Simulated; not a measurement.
# The band structure of MoSeS

A single layer of MoSeS with a hexagonal cell, 3.2 Å from its lowest to its highest nuclei, with a = 3.217 Å in the plane. The plot shows bands calculated with the PBE functional (a plane-wave cutoff of 420 eV and 9 × 9 × 1 k-points). Dots are the computed points. Zero is the top of the valence band.

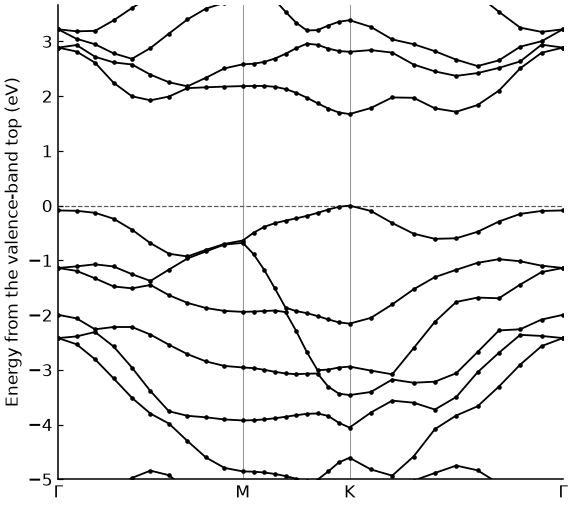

Both band edges lie at K on this path. The smallest gap on the path, 1.67 eV, is a vertical one to within 0.01 eV. PBE as a rule gives too small a gap, so the measured one is probably larger. Spin–orbit coupling isn't included.

Measured cost: 5.6 s on 4 threads of Arm Neoverse V1, shared host (SCF and bands, PBE, MoSeS, 3 atoms, k-mesh 9×9×1, cutoff 420 eV).
